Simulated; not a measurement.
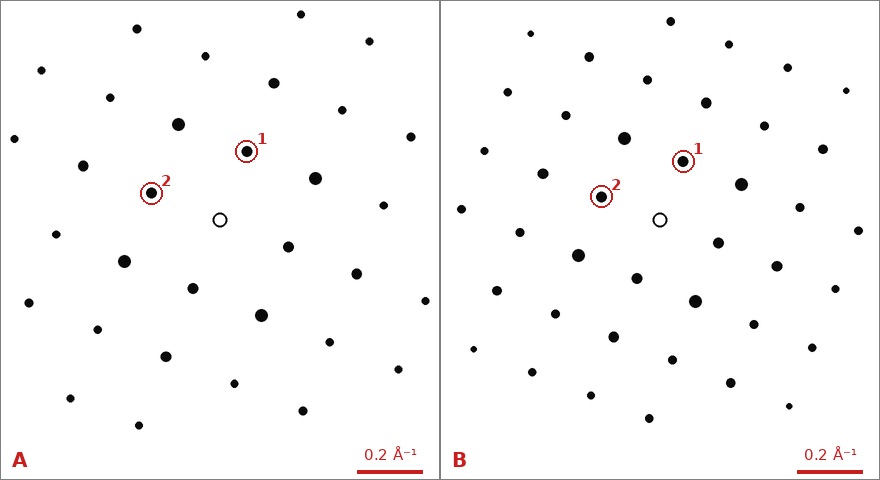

Kinematic electron diffraction patterns (120 kV, B = 0.5 Å², same scale) along [001] of the run's own cell, for the start and the end of one relaxation of CsH4F with the program, DFT, PAW plane waves, r2scan. k mesh 8×8×8. The start is a generated model structure, and the relaxation ends in the nearest stationary point of its symmetry, not necessarily the ground state. Spot 1 is -1 0 0 and spot 2 is 0 -1 0 in both.

Start structure:

```
CELL_PARAMETERS angstrom
4.35462 0.00000 0.00000
0.00000 4.35462 0.00000
0.00000 0.00000 4.35462
ATOMIC_POSITIONS crystal
F 0.00000 0.00000 0.00000
Cs 0.50000 0.50000 0.50000
H 0.14800 0.14800 0.14800
H 0.14800 0.85200 0.85200
H 0.85200 0.85200 0.14800
H 0.85200 0.14800 0.85200
```

Question: Which pattern belongs to the start structure, and which to the relaxed one?

Answer: A is the start: its cell gives d(1) = 4.355 Å, d(2) = 4.355 Å and an angle of 90.0°. B is the relaxed structure, with d(1) = 5.099 Å (+17.1 %), d(2) = 5.099 Å (+17.1 %) and 90.0°.

Question: What did the relaxation do to the structure and the energy?

Answer: The volume changed by +60.5 % to 22.09 Å³ an atom; with the mean shift removed, the atoms moved by up to 0.20 Å relative to the cell; the space group stayed P-43m (No. 215); the free energy fell by 580 meV an atom. Relaxed cell: a = 5.099 Å, b = 5.099 Å, c = 5.099 Å, α = 90.00°, β = 90.00°, γ = 90.00°.

Cost: the run behind this (6 atoms in its input) took 57 s of wall time on 2 threads of Intel Xeon 6975P-C (Granite Rapids), with a peak memory of 0.71 GiB. The command was `dft run input.yaml --threads 2 --pin off --max-ram 2560MiB --backend cpu --events-out ev --progress --plain --runs-dir out`. The host was shared, and the program was a development build.
